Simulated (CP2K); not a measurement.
# Urea monohydrate: bond lengths and angles

Urea monohydrate (CH₆N₂O₂), its geometry optimised with PBE in CP2K. Hydrogen atoms carry no label.

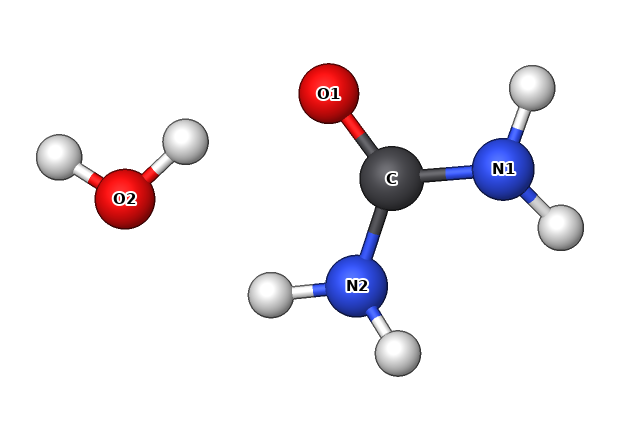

The atoms other than hydrogen don't lie in one plane. Among the bonds without hydrogen the shortest is a C–O bond with 1.245 Å, the longest an N–C bond with 1.384 Å.

| bond | length (Å) |
| --- | --- |
| N1–C | 1.384 |
| C–N2 | 1.375 |
| C–O1 | 1.245 |

| angle | degrees |
| --- | --- |
| N1–C–N2 | 115.7 |
| N1–C–O1 | 121.1 |
| N2–C–O1 | 123.2 |

Measured cost: 3.9 min on 2 threads of Arm Neoverse V1, shared host (CP2K, relaxation, PBE, CH6N2O2, 11 atoms, basis TZV2P-MOLOPT).
